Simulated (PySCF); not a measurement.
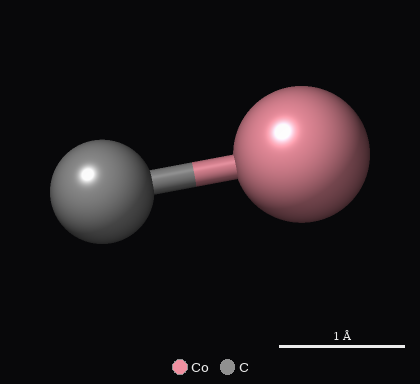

A diatomic species, drawn at its BP86/def2-TZVPP (UKS) bond length. State: neutral, doublet. Singly occupied orbitals: δ↑. Program: PySCF 2.14.0; Co def2-TZVPP, C def2-TZVPP; non-relativistic.

Give the equilibrium distance, the harmonic wavenumber and the dissociation energy to ground-configuration atoms with BLYP/def2-TZVPP (UKS); BP86/def2-TZVPP (UKS); PBE/def2-TZVPP (UKS); r2SCAN/def2-TZVPP (UKS); r2SCAN0/def2-TZVPP (UKS); r2SCANh/def2-TZVPP (UKS); wB97X/def2-TZVPP (UKS).

The species is CCo.

```json
{"level": "BLYP/def2-TZVPP (UKS)", "r_e (Å)": "1.635", "ω_e (cm⁻¹)": "861", "D_e (eV)": "4.83"}
{"level": "BP86/def2-TZVPP (UKS)", "r_e (Å)": "1.625", "ω_e (cm⁻¹)": "880", "D_e (eV)": "5.16"}
{"level": "PBE/def2-TZVPP (UKS)", "r_e (Å)": "1.626", "ω_e (cm⁻¹)": "874", "D_e (eV)": "5.18"}
{"level": "r2SCAN/def2-TZVPP (UKS)", "r_e (Å)": "1.653", "ω_e (cm⁻¹)": "741", "D_e (eV)": "4.09"}
{"level": "r2SCAN0/def2-TZVPP (UKS)", "r_e (Å)": "1.759", "ω_e (cm⁻¹)": "596", "D_e (eV)": "2.81"}
{"level": "r2SCANh/def2-TZVPP (UKS)", "r_e (Å)": "1.688", "ω_e (cm⁻¹)": "674", "D_e (eV)": "3.49"}
{"level": "wB97X/def2-TZVPP (UKS)", "r_e (Å)": "1.652", "ω_e (cm⁻¹)": "767", "D_e (eV)": "3.06"}
```

The determinant isn't a pure spin state (⟨S²⟩ up to 2.49).
